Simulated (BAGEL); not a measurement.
# UHF/STO-3G (density fitting with qzvpp-jkfit) run of COF3 (SMILES [O]C(F)(F)F)

What is the vertical ionisation energy of COF3 at UHF/STO-3G (density fitting with qzvpp-jkfit)? 

The results are computed with BAGEL 1.2.2.

### 1 The molecule

COF3: 5 atoms, total charge 0, spin state doublet. As SMILES, `[O]C(F)(F)F`. Geometry: relaxed at GFN2-xTB.

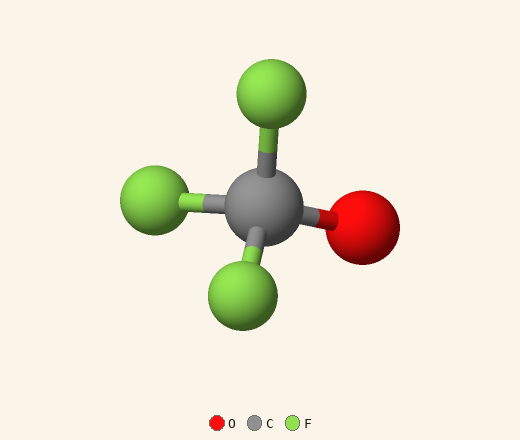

The structure, seen from a chosen angle (oxygen red, carbon grey, fluorine green).

### 2 The energy at UHF/STO-3G (density fitting with qzvpp-jkfit)

Input file input.json:

```json
{ "bagel" : [

{
  "title" : "molecule",
  "basis" : "sto-3g",
  "df_basis" : "qzvpp-jkfit",
  "angstrom" : true,
  "geometry" : [
    { "atom" : "O", "xyz" : [   -0.853800,    0.119230,    1.020560 ] },
    { "atom" : "C", "xyz" : [   -0.055290,    0.005440,    0.045550 ] },
    { "atom" : "F", "xyz" : [    1.153020,   -0.503760,    0.436540 ] },
    { "atom" : "F", "xyz" : [   -0.479920,   -0.807890,   -0.944710 ] },
    { "atom" : "F", "xyz" : [    0.235990,    1.186970,   -0.557940 ] }
  ]
},
{ "title" : "uhf", "nopen" : 1 },
{ "title" : "print", "file" : "orbitals.molden", "orbitals" : true }

]}
```

Command:

```bash
$ BAGEL_NUM_THREADS=1 BAGEL input.json > input.out
```

What it wrote:

```text
* using 1 threads per process

  ===============================================================
  ===============================================================

  *** Geometry ***

  { "atom" : "O", "xyz" : [     -1.613448,      0.225312,      1.928579 ] },
  { "atom" : "C", "xyz" : [     -0.104483,      0.010280,      0.086077 ] },
  { "atom" : "F", "xyz" : [      2.178892,     -0.951968,      0.824941 ] },
  { "atom" : "F", "xyz" : [     -0.906917,     -1.526691,     -1.785243 ] },
  { "atom" : "F", "xyz" : [      0.445956,      2.243048,     -1.054354 ] },

  Number of auxiliary basis functions:      383

  Since a DF basis is specified, we compute 2- and 3-index integrals:
    o Being stored without compression. Storage requirement is 0.002 GB

  Number of basis functions:       25
  Number of electrons      :       41

    * METHOD: MOLECULE                             0.09

  *** Open-shell HF ***

  === Nuclear Repulsion ===
   194.8003603351

      * DIIS with orbital gradients will be used.

  === UHF iteration (sto-3g) ===
      0       -405.10174280          0.06735832           0.02
      1       -405.30380029          0.01730488           0.02
      2       -405.31807116          0.00463350           0.02
      3       -405.31954906          0.00142199           0.02
      4       -405.31992962          0.00019762           0.02
      5       -405.31996089          0.00007171           0.02
      6       -405.31996820          0.00002336           0.02
      7       -405.31996942          0.00001051           0.02
      8       -405.31996983          0.00000594           0.02
      9       -405.31996994          0.00000242           0.02
     10       -405.31996995          0.00000188           0.02
     11       -405.31996995          0.00000179           0.02
     12       -405.31996995          0.00000178           0.02
     13       -405.31996995          0.00000177           0.02
     14       -405.31996996          0.00000173           0.02
     15       -405.31996998          0.00000162           0.02
     16       -405.31997002          0.00000135           0.02
     17       -405.31997009          0.00000077           0.02
     18       -405.31997010          0.00000053           0.02
     19       -405.31997010          0.00000033           0.02
     20       -405.31997010          0.00000014           0.02
     21       -405.31997010          0.00000004           0.02
     22       -405.31997010          0.00000002           0.02
     23       -405.31997010          0.00000001           0.02
     24       -405.31997010          0.00000001           0.02
    * SCF iteration converged.

    * S^2 (UHF) is 0.7568

    * Permanent dipole moment:
           (    0.070858,    -0.005149,    -0.131907) a.u.

    * METHOD: UHF                                  0.53

    * METHOD: PRINT                                0.00

  ===============================================================
```

It took 0.75 s on 1 thread of Arm Neoverse V1, shared host.

### 3 The singlet cation at the same level

Input file job.json:

```json
{ "bagel" : [

{
  "title" : "molecule",
  "basis" : "sto-3g",
  "df_basis" : "qzvpp-jkfit",
  "angstrom" : true,
  "geometry" : [
    { "atom" : "O", "xyz" : [   -0.853800,    0.119230,    1.020560 ] },
    { "atom" : "C", "xyz" : [   -0.055290,    0.005440,    0.045550 ] },
    { "atom" : "F", "xyz" : [    1.153020,   -0.503760,    0.436540 ] },
    { "atom" : "F", "xyz" : [   -0.479920,   -0.807890,   -0.944710 ] },
    { "atom" : "F", "xyz" : [    0.235990,    1.186970,   -0.557940 ] }
  ]
},
{
  "title" : "hf",
  "charge" : 1
},
{
  "title" : "print",
  "file" : "orbitals.molden",
  "orbitals" : true
}

]}
```

Command:

```bash
$ BAGEL_NUM_THREADS=1 BAGEL job.json > job.out
```

What it wrote:

```text
* using 1 threads per process

  ===============================================================
  ===============================================================

  *** Geometry ***

  { "atom" : "O", "xyz" : [     -1.613448,      0.225312,      1.928579 ] },
  { "atom" : "C", "xyz" : [     -0.104483,      0.010280,      0.086077 ] },
  { "atom" : "F", "xyz" : [      2.178892,     -0.951968,      0.824941 ] },
  { "atom" : "F", "xyz" : [     -0.906917,     -1.526691,     -1.785243 ] },
  { "atom" : "F", "xyz" : [      0.445956,      2.243048,     -1.054354 ] },

  Number of auxiliary basis functions:      383

  Since a DF basis is specified, we compute 2- and 3-index integrals:
    o Being stored without compression. Storage requirement is 0.002 GB

  Number of basis functions:       25
  Number of electrons      :       41

    * METHOD: MOLECULE                             0.09

  *** RHF ***

  === Nuclear Repulsion ===
   194.8003603351

      * DIIS with orbital gradients will be used.

  === RHF iteration (sto-3g) ===
      0       -404.49418623          0.03967837           0.01
      1       -404.73786449          0.02016250           0.01
      2       -404.80637190          0.00460188           0.01
      3       -404.81373658          0.00218313           0.01
      4       -404.81745582          0.00110180           0.01
      5       -404.81873369          0.00052924           0.01
      6       -404.81903762          0.00018300           0.01
      7       -404.81906952          0.00005896           0.01
      8       -404.81907180          0.00004211           0.01
      9       -404.81907287          0.00003588           0.01
     10       -404.81907478          0.00002388           0.01
     11       -404.81907571          0.00001631           0.01
     12       -404.81907601          0.00001519           0.01
     13       -404.81907624          0.00001495           0.01
     14       -404.81907649          0.00001478           0.01
     15       -404.81907740          0.00001431           0.01
     16       -404.81907990          0.00001311           0.01
     17       -404.81908374          0.00001109           0.01
     18       -404.81908838          0.00000902           0.01
     19       -404.81908958          0.00000639           0.01
     20       -404.81909102          0.00000570           0.01
     21       -404.81909112          0.00000199           0.01
     22       -404.81909116          0.00000165           0.01
     23       -404.81909116          0.00000061           0.01
     24       -404.81909116          0.00000037           0.01
     25       -404.81909116          0.00000016           0.01
     26       -404.81909116          0.00000008           0.01
     27       -404.81909116          0.00000003           0.01
     28       -404.81909116          0.00000002           0.01
     29       -404.81909116          0.00000001           0.01
    * SCF iteration converged.

    * Permanent dipole moment:
           (    0.561083,    -0.134085,    -1.063085) a.u.

    * METHOD: HF                                   0.34

    * METHOD: PRINT                                0.00

  ===============================================================
```

Wall time 0.56 s (1 thread of Arm Neoverse V1, shared host).

### 4 Outcome

Level: UHF/STO-3G (density fitting with qzvpp-jkfit).

```
                                          quantity          value
                        doublet COF3: total energy  -405.31997 Eh
                       doublet COF3: dipole moment         0.38 D
                                doublet COF3: ⟨S²⟩          0.757
                      singlet cation: total energy  -404.81909 Eh
                       singlet cation: HOMO energy      -21.52 eV
                       singlet cation: LUMO energy      -11.58 eV
                     singlet cation: HOMO–LUMO gap        9.93 eV
vertical ionisation energy (to the singlet cation)      13.630 eV
```

**Reading.** Removing an electron at fixed nuclei costs 13.63 eV (1315 kJ/mol). Only the singlet of the ionised species was computed; a triplet could lie lower. In a minimal basis such a difference can be off by several eV, whatever the method.
